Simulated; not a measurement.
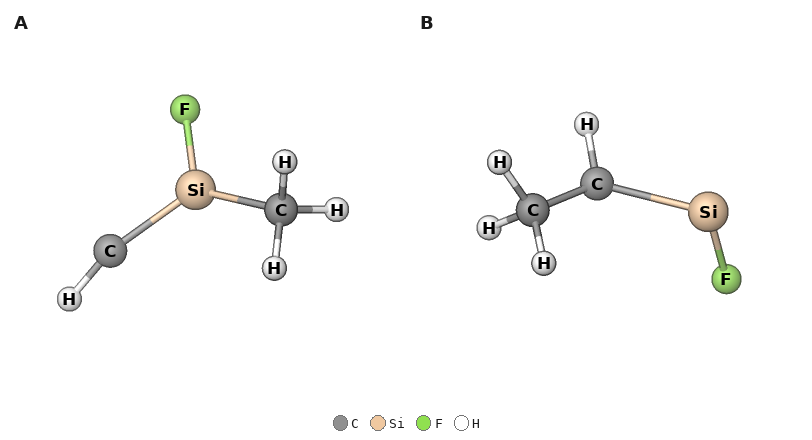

2 stationary structures of one formula. State: charge +1, singlet. Geometries: PBE0-D4/def2-TZVP. Electronic energies: B3LYP-D4/def2-TZVPP, without zero-point energy. No frequency run is at hand to confirm each as a minimum. Each is one conformer, not always the lowest.

### Which is lowest in energy, and by how much?

B is lowest (C1); A lies 30.9 kcal/mol above it.

Give E(B) − E(A) in kcal/mol at these levels too: r2SCAN-D4/def2-TZVPP; PBE0-D4/def2-TZVPP; RHF-CCSD(T) (frozen core)/def2-TZVPP; B3LYP-D4/def2-TZVPP; ωB97M-V/def2-TZVPP; PBE0-D4/def2-TZVP; PBE-D4/def2-TZVPP.

| level | E(B) − E(A) (kcal/mol) |
| --- | --- |
| r2SCAN-D4/def2-TZVPP | −30.2 |
| PBE0-D4/def2-TZVPP | −30.9 |
| RHF-CCSD(T) (frozen core)/def2-TZVPP | −26.6 |
| B3LYP-D4/def2-TZVPP | −30.9 |
| ωB97M-V/def2-TZVPP | −27.9 |
| PBE0-D4/def2-TZVP | −31.0 |
| PBE-D4/def2-TZVPP | −35.8 |

Time and hardware: 14 timed runs behind this (inputs of 8 atoms) took 1.9 to 46 s of wall time each (median 3.2 s), on 2 threads of Arm Neoverse V2. The hosts were shared, so the times are rough. The program was a development build.
